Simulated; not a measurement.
# GeO2S: what the fields show

Input

```
basis:
  gaussian:
    orbitals: def2-TZVPD
crystal:
  periodic: [false, false, false]
  atoms:
    - {symbol: Ge, position_ang: [-0.521935, 0.829481, 0.932512]}
    - {symbol: O, position_ang: [1.187290, 0.575167, 0.179584]}
    - {symbol: O, position_ang: [-0.898817, -0.157953, -0.628233]}
    - {symbol: S, position_ang: [0.677302, -0.287274, -1.150904]}
hamiltonian:
  xc: {name: PBE0}
output: {forces: true, orbitals: {seedname: orbitals}}
```

Launched as:

```sh
dft run input.yaml --threads 1 --pin off --max-ram 2610MiB --events-out events.jsonl --progress --plain --runs-dir runs
```

Geometry: PBE0-D3(BJ)/pcseg-1.

These are results of an electronic-structure code, isolated molecule in a Gaussian basis; Kohn-Sham density functional theory, functional PBE0, not measurements.

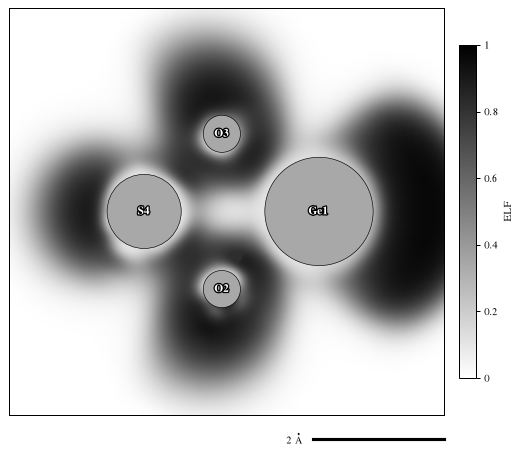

Figure 1. Electron localisation function on the molecular plane. Grey discs cover the atomic cores.

What do the fields say about this system?

- The plane passes through Ge, O and S nuclei.
- S–O (1.67 Å): the ELF peaks at about 0.80 between the atoms, as expected for a shared but strongly polarised pair.
- Ge–O (1.88 Å): the ELF peaks at about 0.85 in the valence shell of O, 0.6 Å from its nucleus, and is about 0.30 at the midpoint.
- Ge–S (2.65 Å): the ELF is about 0.15 at the midpoint.
- The ELF also peaks beside O2, S4 and O3, away from the bonds: lone-pair regions.

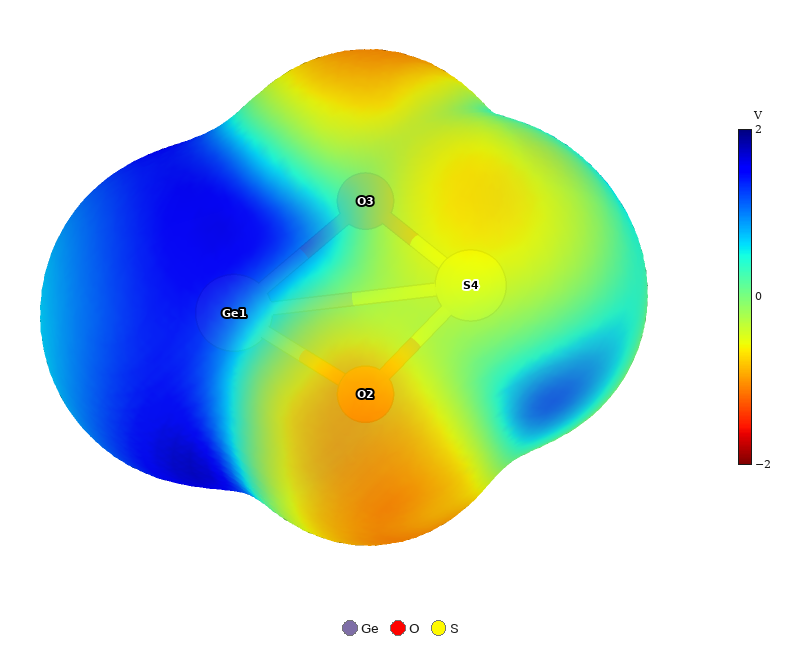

Figure 2. The molecular electrostatic potential painted on the density surface at 0.002 e/bohr³, seen at a tilt; the colour scale runs from red (negative) to blue (positive).

Where is the surface potential most negative and most positive?

The most negative region (about −1.1 V, or −25 kcal/mol for a unit charge) lies over O2 and O3, the most positive (about +1.7 V, or +39 kcal/mol for a unit charge) over Ge1.

How polar is the molecule by this calculation?

Its dipole moment is 1.88 D.

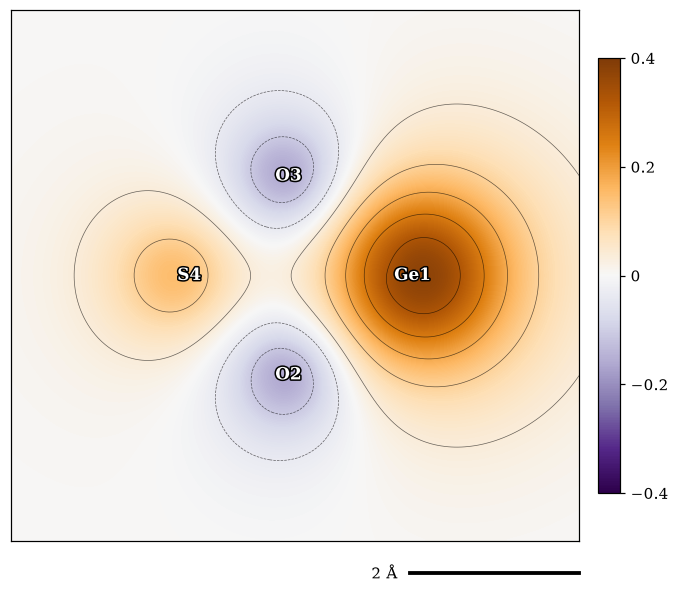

Figure 3. One frontier orbital on a plane 0.8 Å above the molecular plane (values in Å⁻³ᐟ²; the overall sign is arbitrary).

Which orbital is it: HOMO or LUMO?

The LUMO, at −2.43 eV. By Hirshfeld shares it lies mainly on Ge1 (about 75 %), O2 (about 10 %), O3 (about 10 %) and S4 (about 5 %); it changes sign across the molecular plane (π type).

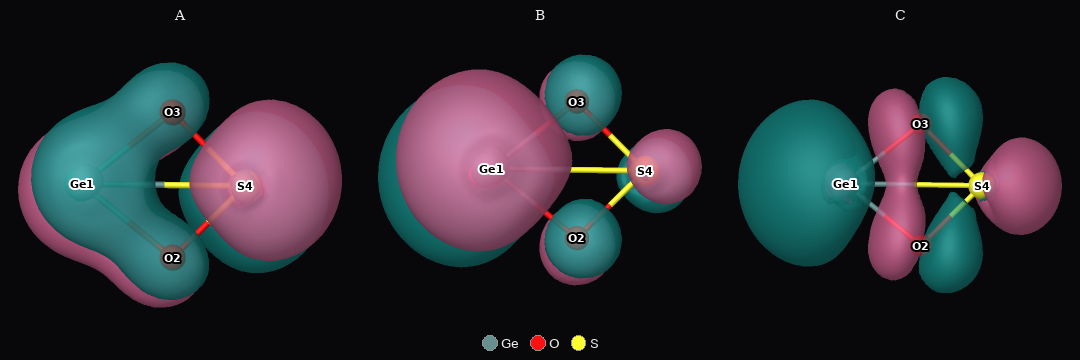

Figure 4. Three frontier orbitals at ±0.08 Å⁻³ᐟ² (teal and pink are the two phases), in no order.

Which picture is the HOMO−1, the HOMO and the LUMO?

C is the HOMO−1 (−8.72 eV). It lies mainly on Ge1 (about 55 %), O2 (about 15 %), O3 (about 15 %) and S4 (about 15 %); it is symmetric in the molecular plane (an in-plane orbital: σ, lone-pair or in-plane π type). A is the HOMO (−6.20 eV). It lies mainly on S4 (about 65 %), Ge1 (about 15 %), O2 (about 10 %) and O3 (about 10 %); it changes sign across the molecular plane (π type); π-bonding across Ge1–O2 and Ge1–O3. B is the LUMO (−2.43 eV). By Hirshfeld shares it lies mainly on Ge1 (about 75 %), O2 (about 10 %), O3 (about 10 %) and S4 (about 5 %); it changes sign across the molecular plane (π type).

What is the HOMO–LUMO gap?

3.77 eV between the orbital energies.

The run behind this (4 atoms in its input) took 20 s of wall time on one thread of AMD EPYC (Zen 3). The host was shared, and the program was a development build.
